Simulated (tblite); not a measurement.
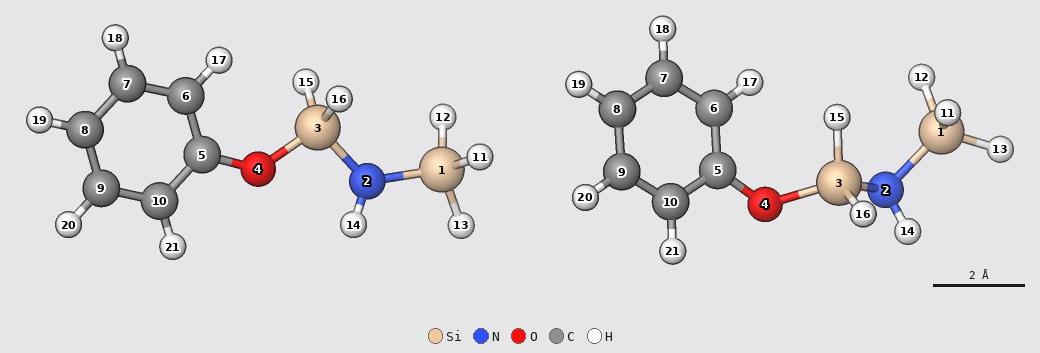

Two geometries of C6H11NOSi2, drawn at one scale. One is the start of a relaxation, the other its converged end. A ball-and-stick model, seen at a tilt.

All numbers below come from GFN2-xTB geometry optimisation, gas phase in tblite 0.8.0. 

Which geometry has the lower energy?

Answer. The left one is the relaxed one. The energy falls by 22.2 kcal/mol in 243 geometry steps. The largest move after the best rigid fit is that of H16, 2.55 Å. By element the largest moves are H 2.55 Å, Si 1.26 Å, O 0.89 Å, C 0.74 Å, N 0.57 Å. Among the contacts that change: Si3–O4 1.735 → 1.626 Å, N2–Si3 1.785 → 1.718 Å, Si1–N2 1.783 → 1.725 Å, O4–C5 1.381 → 1.346 Å. Among the angles between lasting bonds that change: Si1–N2–Si3 106.8° → 126.5°, Si3–O4–C5 119.4° → 131.6°, N2–Si3–O4 110.9° → 100.7°. Among other motions, torsion angles change about O4–C5 by about 50°, Si3–O4 by about 35°. The run took 4.3 s on 1 thread of Arm Neoverse N1, with other jobs on the host.
